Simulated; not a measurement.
Nudged elastic band of C₂H₆ClF₂PSi (part 1 of 2)

System: C₂H₆ClF₂PSi, SMILES CC(F)[Si](F)(P)Cl.
Method: RKS B3LYP-D4/cc-pVDZ.

It belongs to a series of runs on one base structure; here: band between the two ends. Figures and captions count atoms from 1; the log counts them from 0 in places.

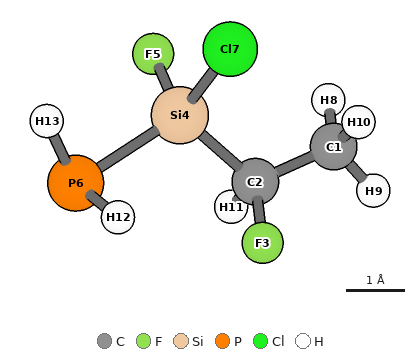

**Figure 1.** The input geometry (ball-and-stick view, seen at a tilt; atoms are numbered from 1 in the order of the input).

Input file
```yaml
crystal:
  periodic: [false, false, false]
  atoms:
    - { symbol: C, position_ang: [0.144539, -2.03841, 0.032592] }
    - { symbol: C, position_ang: [0.165092, -0.664163, 0.669121] }
    - { symbol: F, position_ang: [1.503265, -0.278874, 0.935367] }
    - { symbol: Si, position_ang: [-0.551698, 0.760943, -0.369689] }
    - { symbol: F, position_ang: [-2.190412, 0.56491, -0.421343] }
    - { symbol: P, position_ang: [-0.09076, 2.755037, 0.588117] }
    - { symbol: Cl, position_ang: [0.114182, 0.586292, -2.343336] }
    - { symbol: H, position_ang: [-0.896383, -2.352483, -0.147181] }
    - { symbol: H, position_ang: [0.620768, -2.773872, 0.700089] }
    - { symbol: H, position_ang: [0.677184, -2.036496, -0.929977] }
    - { symbol: H, position_ang: [-0.362295, -0.677578, 1.641346] }
    - { symbol: H, position_ang: [1.299292, 2.633228, 0.261855] }
    - { symbol: H, position_ang: [-0.412274, 3.486766, -0.602062] }
basis:
  gaussian: { orbitals: cc-pVDZ }
hamiltonian:
  xc: b3lyp
  dispersion: d4
neb:
  order_check: false
  images: 9
  f_tol: 0.03
  max_iterations: 60
  optimiser: fire
  climbing: true
  final_atoms:
    - { symbol: C, position_ang: [0.08265681, -1.96122546, 0.12061882] }
    - { symbol: C, position_ang: [0.20144279, -0.51118832, 0.54670265] }
    - { symbol: F, position_ang: [1.56567203, -0.17557374, 0.71943775] }
    - { symbol: Si, position_ang: [-0.48115064, 0.76718759, -0.69025793] }
    - { symbol: F, position_ang: [-2.11380462, 0.53175086, -0.75730796] }
    - { symbol: P, position_ang: [-0.06874389, 2.93426341, -0.21028957] }
    - { symbol: Cl, position_ang: [0.28726895, 0.34525441, -2.5839616] }
    - { symbol: H, position_ang: [-0.97926786, -2.2355521, 0.01255071] }
    - { symbol: H, position_ang: [0.53826725, -2.61893307, 0.87758369] }
    - { symbol: H, position_ang: [0.58541333, -2.13089996, -0.84314935] }
    - { symbol: H, position_ang: [-0.29508156, -0.35005271, 1.52197412] }
    - { symbol: H, position_ang: [1.27181377, 2.5968244, 0.17530064] }
    - { symbol: H, position_ang: [-0.57398635, 2.77344468, 1.12569703] }
  initial_path:
    images:
      - { positions_ang: [[0.144539, -2.03841, 0.032592], [0.165092, -0.664163, 0.669121], [1.503265, -0.278874, 0.935367], [-0.551698, 0.760943, -0.369689], [-2.190412, 0.56491, -0.421343], [-0.09076, 2.755037, 0.588117], [0.114182, 0.586292, -2.343336], [-0.896383, -2.352483, -0.147181], [0.620768, -2.773872, 0.700089], [0.677184, -2.036496, -0.929977], [-0.362295, -0.677578, 1.641346], [1.299292, 2.633228, 0.261855], [-0.412274, 3.486766, -0.602062]] }
      - { positions_ang: [[0.12920996, -2.04447637, 0.04930354], [0.18924328, -0.64941738, 0.64140445], [1.52566586, -0.3088558, 0.86510188], [-0.51070598, 0.75870813, -0.407407], [-2.15585315, 0.56859682, -0.45877542], [-0.06080915, 2.76087379, 0.51488697], [0.15613027, 0.59231783, -2.36766166], [-0.91950992, -2.32690826, -0.10885709], [0.59448833, -2.75850075, 0.73065028], [0.63494765, -2.07549568, -0.91484976], [-0.30874647, -0.63269405, 1.6276583], [1.30022841, 2.59997821, 0.37920171], [-0.55378911, 3.4811735, -0.53575721]] }
      - { positions_ang: [[0.11388091, -2.05054274, 0.06601508], [0.21339456, -0.63467176, 0.6136879], [1.54806672, -0.3388376, 0.79483676], [-0.46971395, 0.75647326, -0.44512501], [-2.12129429, 0.57228365, -0.49620784], [-0.03085829, 2.76671058, 0.44165695], [0.19807854, 0.59834367, -2.39198731], [-0.94263685, -2.30133352, -0.07053317], [0.56820867, -2.7431295, 0.76121157], [0.5927113, -2.11449536, -0.89972252], [-0.25519793, -0.5878101, 1.6139706], [1.30116483, 2.56672842, 0.49654843], [-0.69530422, 3.475581, -0.46945242]] }
      - { positions_ang: [[0.09855187, -2.05660911, 0.08272663], [0.23754584, -0.61992613, 0.58597134], [1.57046758, -0.3688194, 0.72457164], [-0.42872193, 0.75423839, -0.48284301], [-2.08673544, 0.57597047, -0.53364026], [-0.00090744, 2.77254737, 0.36842692], [0.24002681, 0.6043695, -2.41631297], [-0.96576377, -2.27575877, -0.03220926], [0.541929, -2.72775825, 0.79177285], [0.55047496, -2.15349504, -0.88459529], [-0.2016494, -0.54292615, 1.6002829], [1.30210124, 2.53347863, 0.61389514], [-0.83681933, 3.46998849, -0.40314763]] }
      - { positions_ang: [[0.08322282, -2.06267548, 0.09943817], [0.26169712, -0.60518051, 0.55825479], [1.59286843, -0.3988012, 0.65430652], [-0.3877299, 0.75200352, -0.52056101], [-2.05217658, 0.5796573, -0.57107269], [0.02904341, 2.77838416, 0.29519689], [0.28197509, 0.61039533, -2.44063862], [-0.98889069, -2.25018403, 0.00611466], [0.51564933, -2.712387, 0.82233413], [0.50823861, -2.19249472, -0.86946805], [-0.14810087, -0.49804219, 1.58659521], [1.30303766, 2.50022884, 0.73124185], [-0.97833444, 3.46439599, -0.33684285]] }
      - { positions_ang: [[0.06789378, -2.06874185, 0.11614971], [0.2858484, -0.59043489, 0.53053824], [1.61526929, -0.42878301, 0.5840414], [-0.34673788, 0.74976865, -0.55827901], [-2.01761773, 0.58334412, -0.60850511], [0.05899427, 2.78422095, 0.22196687], [0.32392336, 0.61642116, -2.46496428], [-1.01201761, -2.22460929, 0.04443857], [0.48936966, -2.69701576, 0.85289542], [0.46600226, -2.2314944, -0.85434081], [-0.09455233, -0.45315824, 1.57290751], [1.30397407, 2.46697905, 0.84858857], [-1.11984955, 3.45880349, -0.27053806]] }
      - { positions_ang: [[0.07084638, -2.04723857, 0.11704353], [0.26896728, -0.57458558, 0.53377112], [1.60534984, -0.37814115, 0.61112067], [-0.37362043, 0.75325244, -0.5846748], [-2.03685511, 0.57302547, -0.63826568], [0.03344664, 2.81422944, 0.13551558], [0.31659248, 0.56218781, -2.48876374], [-1.00546766, -2.22679785, 0.038061], [0.49914918, -2.68139922, 0.85783307], [0.48988447, -2.21137551, -0.85210252], [-0.13465818, -0.43253714, 1.56272083], [1.29754201, 2.49294812, 0.71393098], [-1.01067691, 3.32173173, 0.00870896]] }
      - { positions_ang: [[0.07379899, -2.02573529, 0.11793735], [0.25208616, -0.55873626, 0.537004], [1.59543039, -0.3274993, 0.63819994], [-0.40050298, 0.75673622, -0.61107058], [-2.05609248, 0.56270682, -0.66802625], [0.007899, 2.84423794, 0.04906429], [0.30926159, 0.50795446, -2.51256321], [-0.99891771, -2.22898641, 0.03168343], [0.5089287, -2.66578268, 0.86277073], [0.51376669, -2.19125662, -0.84986423], [-0.17476402, -0.41191603, 1.55253415], [1.29110995, 2.51891719, 0.5792734], [-0.90150427, 3.18465996, 0.28795598]] }
      - { positions_ang: [[0.0767516, -2.00423202, 0.11883117], [0.23520504, -0.54288695, 0.54023689], [1.58551093, -0.27685744, 0.66527921], [-0.42738554, 0.76022001, -0.63746636], [-2.07532986, 0.55238816, -0.69778682], [-0.01764863, 2.87424643, -0.037387], [0.30193071, 0.45372111, -2.53636267], [-0.99236776, -2.23117498, 0.02530586], [0.51870821, -2.65016614, 0.86770838], [0.5376489, -2.17113773, -0.84762594], [-0.21486987, -0.39129492, 1.54234748], [1.28467789, 2.54488626, 0.44461581], [-0.79233163, 3.0475882, 0.56720299]] }
      - { positions_ang: [[0.07970421, -1.98272874, 0.11972499], [0.21832392, -0.52703763, 0.54346977], [1.57559148, -0.22621559, 0.69235848], [-0.45426809, 0.7637038, -0.66386215], [-2.09456724, 0.54206951, -0.72754739], [-0.04319626, 2.90425492, -0.12383828], [0.29459983, 0.39948776, -2.56016214], [-0.98581781, -2.23336354, 0.01892828], [0.52848773, -2.6345496, 0.87264604], [0.56153112, -2.15101884, -0.84538765], [-0.25497572, -0.37067382, 1.5321608], [1.27824583, 2.57085533, 0.30995823], [-0.68315899, 2.91051644, 0.84645001]] }
      - { positions_ang: [[0.08265681, -1.96122546, 0.12061882], [0.20144279, -0.51118832, 0.54670265], [1.56567203, -0.17557374, 0.71943775], [-0.48115064, 0.76718759, -0.69025793], [-2.11380462, 0.53175086, -0.75730796], [-0.06874389, 2.93426341, -0.21028957], [0.28726895, 0.34525441, -2.5839616], [-0.97926786, -2.2355521, 0.01255071], [0.53826725, -2.61893307, 0.87758369], [0.58541333, -2.13089996, -0.84314935], [-0.29508156, -0.35005271, 1.52197412], [1.27181377, 2.5968244, 0.17530064], [-0.57398635, 2.77344468, 1.12569703]] }
```

Launched with:
```bash
dft run input.yaml --threads 2 --pin off --max-ram 3072MiB --backend cpu --events-out ev --progress --plain --runs-dir out
```

The program's output
```
Engine: dft, x86_64-unknown-linux-gnu
Functional definition: B3LYP
  parameter a0 = 0.2
  parameter ax = 0.72
  parameter ac = 0.81
  exchange = (1 - a0 - ax)*slater_x + ax*b88_x + a0*exact_x
  correlation = (1 - ac)*vwn_rpa_c + ac*lyp_c
1513 factors; integrals over basis functions are off by at most 4.1e-4 eV
mean field evaluation 1: about -37293.6289 eV, gradient 5.2e1 eV
mean field evaluation 2: about -37290.1241 eV, gradient 6.8e1 eV
mean field evaluation 4: about -37299.3479 eV, gradient 2.8e0 eV
mean field evaluation 8: about -37299.4014 eV, gradient 1.6e-1 eV
mean field evaluation 16: about -37299.4015 eV, gradient 3.1e-5 eV
mean field -37299.40148330 eV, -1370.7277220688 hartree, gradient 3.1e-5 eV, S^2 0.000000; 0 other end points of the search recorded, 0 dependent functions left out
the calculation of the forces begins
reference -37299.40175638 eV, -1370.7277321046 hartree; 41, 41 occupied and 99, 99 virtual orbitals, 1513 factors
1513 factors; integrals over basis functions are off by at most 4.2e-4 eV
mean field evaluation 32: about -37299.4120 eV, gradient 1.3e-4 eV
mean field -37299.41197900 eV, -1370.7281077786 hartree, gradient 3.3e-5 eV, S^2 0.000000; 0 other end points of the search recorded, 0 dependent functions left out
[... from here on the field's lines of each further geometry are left out, up to the last ...]
NEB iter   1: max|band force component| = 2.430e1 eV/Å  barrier→ = 5.4638 eV  barrier← = 5.4749 eV  Δτ_max = 0.2000 Å  (300 SCF iters)
NEB iter   2: max|band force component| = 4.183e0 eV/Å  barrier→ = 2.3399 eV  barrier← = 2.3510 eV  Δτ_max = 0.0743 Å  (279 SCF iters)
NEB iter   3: max|band force component| = 2.199e0 eV/Å  barrier→ = 2.0996 eV  barrier← = 2.1107 eV  Δτ_max = 0.0873 Å  (265 SCF iters)
NEB iter   4: max|band force component| = 2.235e0 eV/Å  barrier→ = 1.9104 eV  barrier← = 1.9215 eV  Δτ_max = 0.0081 Å  (266 SCF iters)
NEB iter   5: max|band force component| = 2.000e0 eV/Å  barrier→ = 1.8701 eV  barrier← = 1.8812 eV  Δτ_max = 0.0154 Å  (235 SCF iters)
NEB iter   6: max|band force component| = 1.731e0 eV/Å  barrier→ = 1.8092 eV  barrier← = 1.8203 eV  Δτ_max = 0.0221 Å  (256 SCF iters)
NEB iter   7: max|band force component| = 1.340e0 eV/Å  barrier→ = 1.7485 eV  barrier← = 1.7596 eV  Δτ_max = 0.0273 Å  (264 SCF iters)
NEB iter   8: max|band force component| = 1.198e0 eV/Å  barrier→ = 1.6913 eV  barrier← = 1.7024 eV  Δτ_max = 0.0306 Å  (264 SCF iters)
NEB iter   9: max|band force component| = 1.140e0 eV/Å  barrier→ = 1.6254 eV  barrier← = 1.6365 eV  Δτ_max = 0.0055 Å  (256 SCF iters)
NEB iter  10: max|band force component| = 1.064e0 eV/Å  barrier→ = 1.6057 eV  barrier← = 1.6168 eV  Δτ_max = 0.0109 Å  (213 SCF iters)
NEB iter  11: max|band force component| = 9.568e-1 eV/Å  barrier→ = 1.5745 eV  barrier← = 1.5857 eV  Δτ_max = 0.0159 Å  (233 SCF iters)
NEB iter  12: max|band force component| = 9.043e-1 eV/Å  barrier→ = 1.5410 eV  barrier← = 1.5521 eV  Δτ_max = 0.0206 Å  (245 SCF iters)
NEB iter  13: max|band force component| = 1.007e0 eV/Å  barrier→ = 1.5067 eV  barrier← = 1.5178 eV  Δτ_max = 0.0042 Å  (243 SCF iters)
NEB iter  14: max|band force component| = 9.721e-1 eV/Å  barrier→ = 1.4961 eV  barrier← = 1.5072 eV  Δτ_max = 0.0083 Å  (200 SCF iters)
NEB iter  15: max|band force component| = 9.068e-1 eV/Å  barrier→ = 1.4777 eV  barrier← = 1.4888 eV  Δτ_max = 0.0123 Å  (204 SCF iters)
NEB iter  16: max|band force component| = 8.213e-1 eV/Å  barrier→ = 1.4543 eV  barrier← = 1.4654 eV  Δτ_max = 0.0162 Å  (211 SCF iters)
NEB iter  17: max|band force component| = 7.527e-1 eV/Å  barrier→ = 1.4268 eV  barrier← = 1.4379 eV  Δτ_max = 0.0199 Å  (212 SCF iters)
NEB iter  18: max|band force component| = 7.051e-1 eV/Å  barrier→ = 1.3944 eV  barrier← = 1.4055 eV  Δτ_max = 0.0232 Å  (209 SCF iters)
NEB iter  19: max|band force component| = 6.456e-1 eV/Å  barrier→ = 1.3577 eV  barrier← = 1.3688 eV  Δτ_max = 0.0290 Å  (213 SCF iters)
NEB iter  20: max|band force component| = 5.661e-1 eV/Å  barrier→ = 1.3158 eV  barrier← = 1.3269 eV  Δτ_max = 0.0356 Å  (236 SCF iters)
NEB iter  21: max|band force component| = 4.674e-1 eV/Å  barrier→ = 1.2728 eV  barrier← = 1.2839 eV  CI = image 5  Δτ_max = 0.0424 Å  (245 SCF iters)
NEB iter  22: max|band force component| = 3.956e-1 eV/Å  barrier→ = 1.2301 eV  barrier← = 1.2412 eV  CI = image 5  Δτ_max = 0.0487 Å  (248 SCF iters)
NEB iter  23: max|band force component| = 3.307e-1 eV/Å  barrier→ = 1.1909 eV  barrier← = 1.2021 eV  CI = image 5  Δτ_max = 0.0536 Å  (245 SCF iters)
NEB iter  24: max|band force component| = 2.446e-1 eV/Å  barrier→ = 1.1639 eV  barrier← = 1.1750 eV  CI = image 5  Δτ_max = 0.0549 Å  (255 SCF iters)
NEB iter  25: max|band force component| = 2.227e-1 eV/Å  barrier→ = 1.1515 eV  barrier← = 1.1626 eV  CI = image 5  Δτ_max = 0.0007 Å  (256 SCF iters)
NEB iter  26: max|band force component| = 2.187e-1 eV/Å  barrier→ = 1.1510 eV  barrier← = 1.1621 eV  CI = image 5  Δτ_max = 0.0015 Å  (175 SCF iters)
NEB iter  27: max|band force component| = 2.109e-1 eV/Å  barrier→ = 1.1501 eV  barrier← = 1.1612 eV  CI = image 5  Δτ_max = 0.0022 Å  (191 SCF iters)
NEB iter  28: max|band force component| = 1.993e-1 eV/Å  barrier→ = 1.1490 eV  barrier← = 1.1601 eV  CI = image 5  Δτ_max = 0.0029 Å  (197 SCF iters)
NEB iter  29: max|band force component| = 1.841e-1 eV/Å  barrier→ = 1.1479 eV  barrier← = 1.1591 eV  CI = image 5  Δτ_max = 0.0035 Å  (196 SCF iters)
NEB iter  30: max|band force component| = 1.657e-1 eV/Å  barrier→ = 1.1468 eV  barrier← = 1.1579 eV  CI = image 5  Δτ_max = 0.0040 Å  (189 SCF iters)
NEB iter  31: max|band force component| = 1.707e-1 eV/Å  barrier→ = 1.1454 eV  barrier← = 1.1566 eV  CI = image 5  Δτ_max = 0.0050 Å  (187 SCF iters)
NEB iter  32: max|band force component| = 1.629e-1 eV/Å  barrier→ = 1.1439 eV  barrier← = 1.1550 eV  CI = image 5  Δτ_max = 0.0060 Å  (192 SCF iters)
NEB iter  33: max|band force component| = 1.359e-1 eV/Å  barrier→ = 1.1423 eV  barrier← = 1.1534 eV  CI = image 5  Δτ_max = 0.0070 Å  (200 SCF iters)
NEB iter  34: max|band force component| = 9.775e-2 eV/Å  barrier→ = 1.1410 eV  barrier← = 1.1521 eV  CI = image 5  Δτ_max = 0.0079 Å  (204 SCF iters)
NEB iter  35: max|band force component| = 9.190e-2 eV/Å  barrier→ = 1.1400 eV  barrier← = 1.1511 eV  CI = image 5  Δτ_max = 0.0086 Å  (207 SCF iters)
NEB iter  36: max|band force component| = 8.542e-2 eV/Å  barrier→ = 1.1392 eV  barrier← = 1.1503 eV  CI = image 5  Δτ_max = 0.0093 Å  (206 SCF iters)
NEB iter  37: max|band force component| = 9.864e-2 eV/Å  barrier→ = 1.1388 eV  barrier← = 1.1499 eV  CI = image 5  Δτ_max = 0.0009 Å  (210 SCF iters)
NEB iter  38: max|band force component| = 9.124e-2 eV/Å  barrier→ = 1.1386 eV  barrier← = 1.1497 eV  CI = image 5  Δτ_max = 0.0018 Å  (176 SCF iters)
NEB iter  39: max|band force component| = 7.807e-2 eV/Å  barrier→ = 1.1383 eV  barrier← = 1.1494 eV  CI = image 5  Δτ_max = 0.0025 Å  (185 SCF iters)
NEB iter  40: max|band force component| = 7.053e-2 eV/Å  barrier→ = 1.1380 eV  barrier← = 1.1491 eV  CI = image 5  Δτ_max = 0.0032 Å  (183 SCF iters)
NEB iter  41: max|band force component| = 6.445e-2 eV/Å  barrier→ = 1.1376 eV  barrier← = 1.1487 eV  CI = image 5  Δτ_max = 0.0038 Å  (186 SCF iters)
NEB iter  42: max|band force component| = 5.749e-2 eV/Å  barrier→ = 1.1372 eV  barrier← = 1.1483 eV  CI = image 5  Δτ_max = 0.0043 Å  (192 SCF iters)
NEB iter  43: max|band force component| = 5.000e-2 eV/Å  barrier→ = 1.1369 eV  barrier← = 1.1480 eV  CI = image 5  Δτ_max = 0.0051 Å  (189 SCF iters)
NEB iter  44: max|band force component| = 4.777e-2 eV/Å  barrier→ = 1.1366 eV  barrier← = 1.1477 eV  CI = image 5  Δτ_max = 0.0059 Å  (199 SCF iters)
```

The B3LYP-D4/cc-pVDZ path search behind this (13 atoms in its input) took 18 min on 2 threads of AMD EPYC 9R45 (Zen 5), with a peak memory of 0.47 GiB. The host was shared, and the program was a development build.
